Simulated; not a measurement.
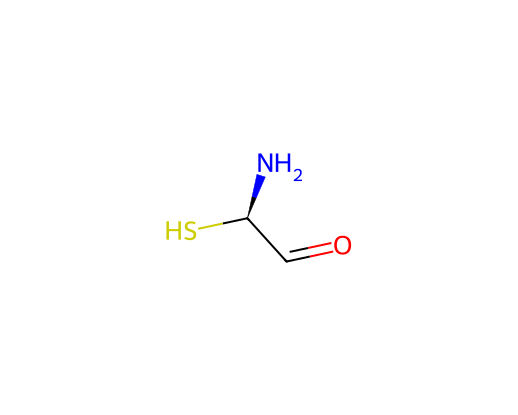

Structural formula above. Computed geometry: PBE-D4/def2-SVP optimisation. No frequency run is at hand to confirm it as a minimum.

What does the molecule look like in three dimensions?

It has 10 atoms: 2 carbon, 5 hydrogen, 1 nitrogen, 1 oxygen and 1 sulfur (C2H5NOS). SMILES: `N[C@H](S)C=O`. It has no ring. Among its groups: aldehyde, primary amine, thiol. This geometry has C1 symmetry. Coordination: 1 N trigonal pyramidal; 1 C tetrahedral; 1 S bent; 1 C trigonal planar.

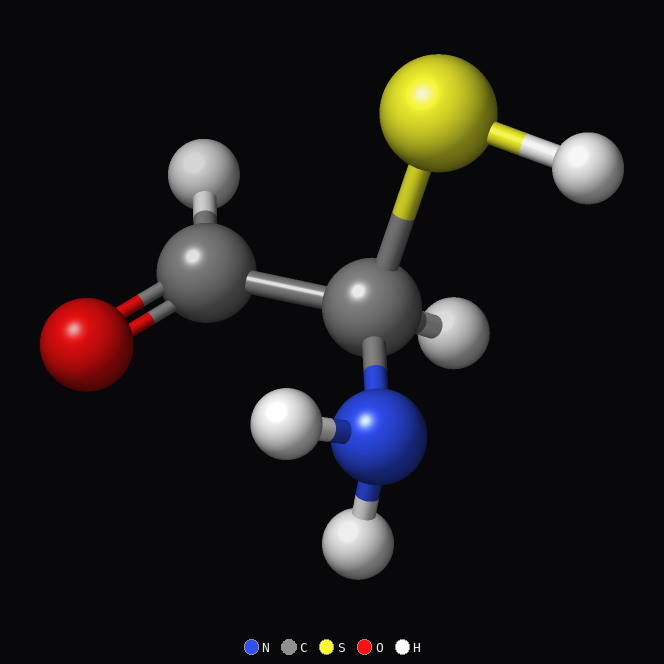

Cost: the run behind this (10 atoms in its input) needed 15 s of wall time on 4 threads of AMD EPYC 7B13. The host was shared, and the program was a development build.
